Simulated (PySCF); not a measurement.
# NMR shielding calculation, with input and output: C₂H₁₁AsSi₂

C₂H₁₁AsSi₂, SMILES CC[SiH2][AsH][SiH3], computed with GIAO BHandHLYP/pcSseg-1 NMR shielding, non-relativistic, gas phase (PySCF 2.14.0).

The geometry comes from this level: GFN2-xTB. Figures and captions count atoms from 1; the log counts them from 0 in places.

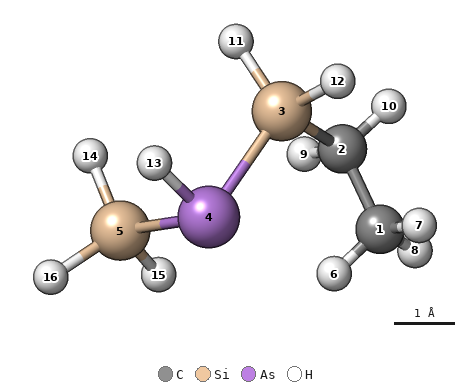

**Figure 1.** The input geometry (ball-and-stick view, seen at a tilt; atoms are numbered from 1 in the order of the input).

Input file:
```
{"job": {"kind": "nmr", "xc": "BHandHLYP", "basis": "pcSseg-1", "pop": true}, "charge": 0, "multiplicity": 1}
C     -2.024153     0.564458     0.636757
C     -1.382660     0.048330    -0.642710
Si    -0.152832    -1.367855    -0.291701
As     1.106263    -0.789214     1.575032
Si     2.340461     0.918207     0.605581
H     -1.260192     0.952172     1.317674
H     -2.560156    -0.235650     1.146132
H     -2.729805     1.368432     0.431736
H     -0.866159     0.870073    -1.142519
H     -2.161303    -0.290762    -1.325448
H      0.596529    -1.626968    -1.536027
H     -0.930999    -2.592407    -0.020012
H      2.149323    -1.831652     1.284207
H      2.814985     0.661002    -0.762022
H      1.529156     2.144116     0.555428
H      3.523943     1.216662     1.423965
```

The first line tells a small driver script what to run in PySCF; the rest is the geometry in Å.

Run as:
```bash
OMP_NUM_THREADS=1 python <driver script> task.json out
```

The program's output:
```
coarse grid: 57712 points
cycle   1  E = -2897.3201915847  dE = -7.270e-01  |g| = 6.000e-01  |ddm| = 3.488e+00
cycle   2  E = -2897.3390524170  dE = -1.886e-02  |g| = 3.537e-01  |ddm| = 4.669e-01
cycle   3  E = -2897.3526895694  dE = -1.364e-02  |g| = 6.802e-02  |ddm| = 2.668e-01
cycle   4  E = -2897.3535106550  dE = -8.211e-04  |g| = 1.355e-02  |ddm| = 6.973e-02
cycle   5  E = -2897.3535634153  dE = -5.276e-05  |g| = 3.389e-03  |ddm| = 1.881e-02
cycle   6  E = -2897.3535669232  dE = -3.508e-06  |g| = 6.756e-04  |ddm| = 5.451e-03
final grid: 118440 points
cycle   7  E = -2897.3535867491  dE = -9.963e-08  |g| = 5.537e-04  |ddm| = 1.978e-03
cycle   8  E = -2897.3535867731  dE = -2.400e-08  |g| = 4.933e-04  |ddm| = 1.036e-03
cycle   9  E = -2897.3535868243  dE = -5.114e-08  |g| = 2.471e-05  |ddm| = 4.412e-04
cycle  10  E = -2897.3535868244  dE = -1.610e-10  |g| = 6.941e-06  |ddm| = 4.261e-05
```

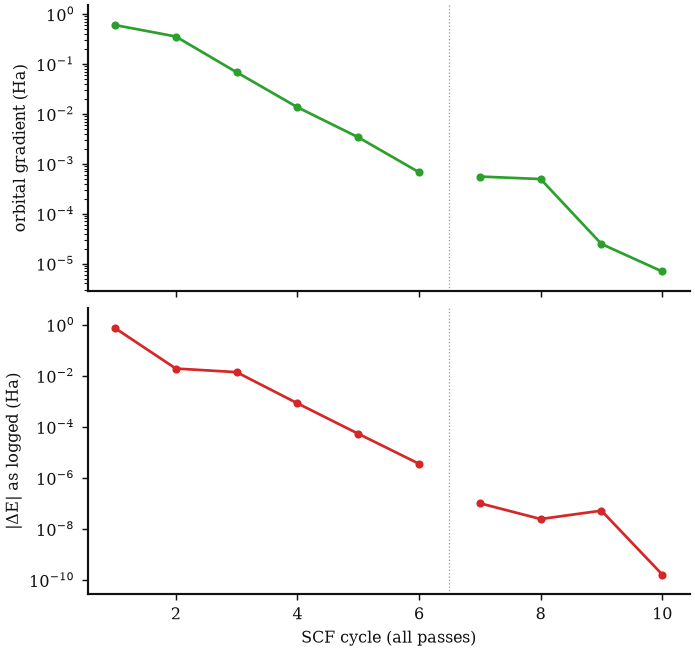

**Figure 2.** Convergence of the self-consistent field: orbital gradient and size of the energy change against the SCF cycle. The dotted line marks the change from a coarse to the final integration grid. The first 6 cycles use a coarse grid, the final grid takes over at cycle 7, and the field converges after 10 cycles in all.

```
converged SCF energy = -2897.3535868244

GIAO shielding tensors (ppm)
atom      isotropic    diamagn.    paramagn.     s11        s22        s33       span
  0 C      173.620     247.134     -73.514    168.265    170.622    181.974     13.709
  1 C      181.280     252.621     -71.340    174.025    182.984    186.832     12.807
  2 Si     387.954     879.260    -491.305    348.428    378.404    437.031     88.602
  3 As    2097.832    2880.995    -783.163   1942.466   2021.735   2329.294    386.829
  4 Si     434.888     878.345    -443.457    395.036    432.811    476.817     81.780
  5 H       30.900      31.996      -1.096     24.674     32.867     35.160     10.487
  6 H       30.922      29.915       1.008     26.794     28.717     37.256     10.462
  7 H       30.414      29.004       1.411     25.192     27.385     38.666     13.474
  8 H       31.217      33.455      -2.238     27.404     29.072     37.176      9.772
  9 H       30.984      30.761       0.223     25.705     28.336     38.911     13.206
 10 H       27.448      29.983      -2.535     23.313     25.464     33.566     10.254
 11 H       27.563      29.670      -2.107     23.520     25.260     33.908     10.388
 12 H       31.023      30.288       0.735     22.976     24.865     45.227     22.250
 13 H       27.909      29.198      -1.290     23.708     25.753     34.264     10.556
 14 H       28.048      29.582      -1.534     23.889     26.479     33.776      9.886
 15 H       27.875      28.472      -0.596     23.589     25.169     34.869     11.280
```

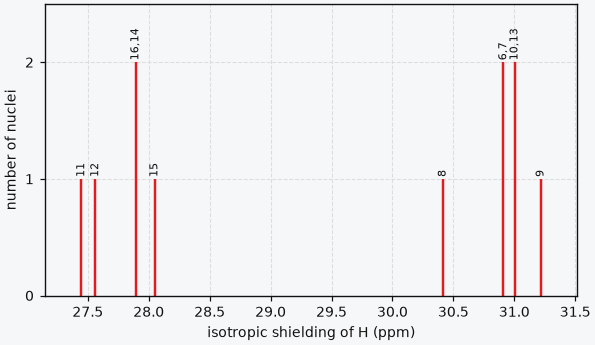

**Figure 3.** Isotropic shieldings of the hydrogen nuclei in this fixed geometry, labelled by atom number; shielding grows to the right, so chemical shift grows to the left. The least shielded is H11 (27.4 ppm), the most shielded H9 (31.2 ppm).

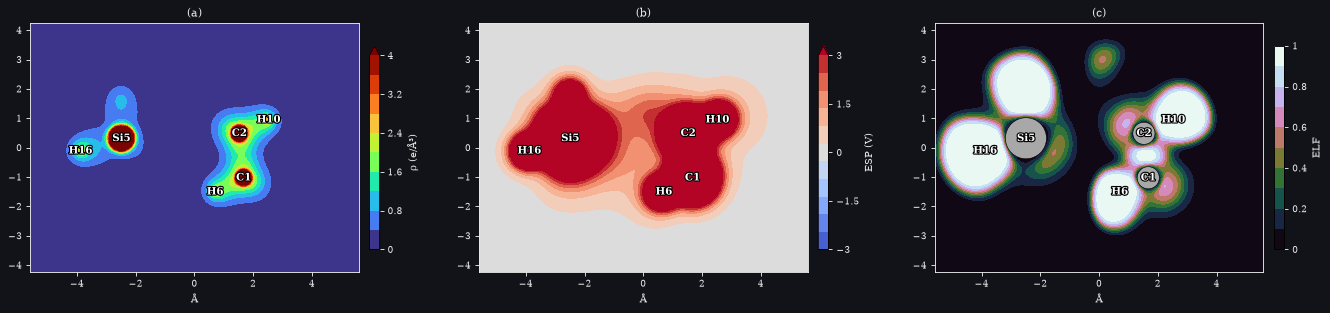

**Figure 4.** (a) total electron density; (b) molecular electrostatic potential; (c) electron localisation function on the plane of atoms C1, C2 and H10. Grey discs, where drawn, cover atomic cores. Si–H (1.47 Å): ρ at the midpoint is about 0.8 e/Å³; the ELF climbs to about 1 towards the hydrogen. The potential has no marked negative region in this plane.

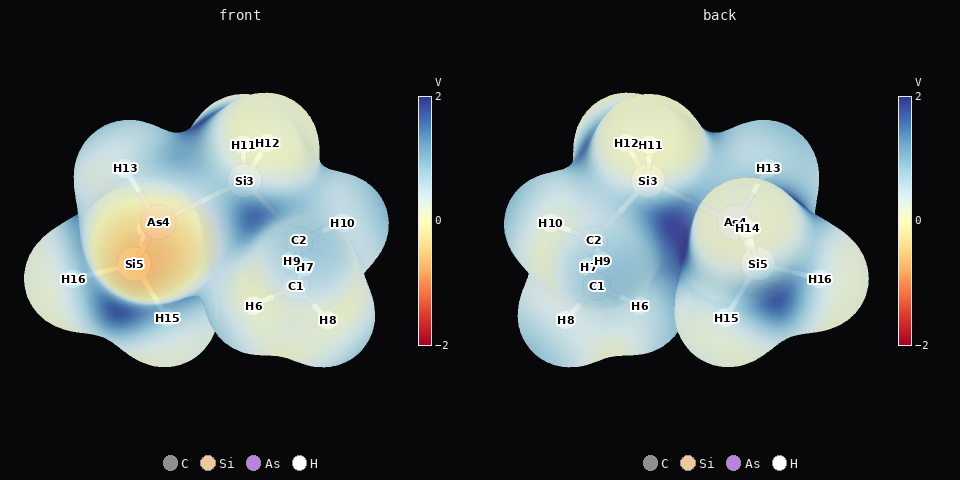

**Figure 5.** The electrostatic potential painted on the density surface at 0.004 e/bohr³, seen at a tilt and from behind; the colour scale runs from red (negative) to blue (positive).

Results in brief:

```json
{"quantity": "outcome", "value": "converged"}
{"quantity": "total energy", "value": "−2897.353587 hartree"}
{"quantity": "HOMO", "value": "−8.24 eV"}
{"quantity": "LUMO", "value": "0.89 eV"}
{"quantity": "dipole moment", "value": "0.62 D"}
{"quantity": "isotropic shielding, C", "value": "173.6 to 181.3 ppm"}
{"quantity": "isotropic shielding, Si", "value": "388.0 to 434.9 ppm"}
{"quantity": "isotropic shielding, As", "value": "2097.8 ppm"}
{"quantity": "isotropic shielding, H", "value": "27.4 to 31.2 ppm"}
{"quantity": "hardware", "value": "1 CPU thread, shared host"}
{"quantity": "wall time", "value": "31 s"}
{"quantity": "peak memory", "value": "0.88 GiB"}
```

Remarks:

Settings chosen away from the usual ones: BHandHLYP/pcSseg-1. Spin–orbit coupling is left out, which matters for the heavy atoms.

Hardware used: one thread of Arm Neoverse V1. The machine was shared with other jobs.
